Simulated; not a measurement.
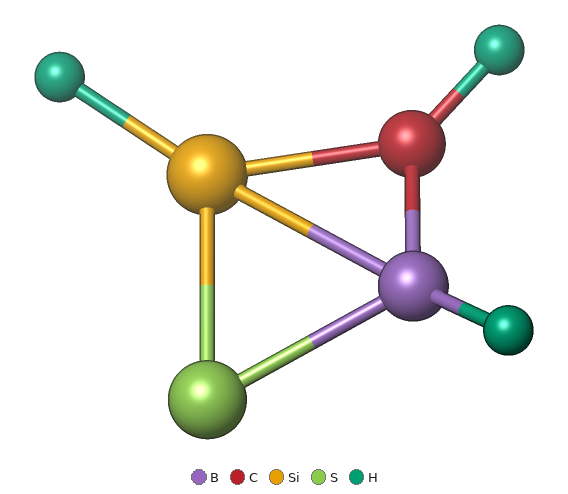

A ball-and-stick model of a molecule.

Computed geometry: PBE0-D4/def2-TZVP optimisation. No frequency run is at hand to confirm it as a minimum.

Which formula does it have?

CH3BSSi, 7 atoms: 1 carbon, 3 hydrogen, 1 boron, 1 sulfur and 1 silicon.

What is the point group of this geometry?

C1.

Run time: the PBE0-D4/def2-TZVP run behind this (7 atoms in its input) needed 54 s on 2 threads of Arm Neoverse V1. The host was shared with other jobs. The program was a development build.
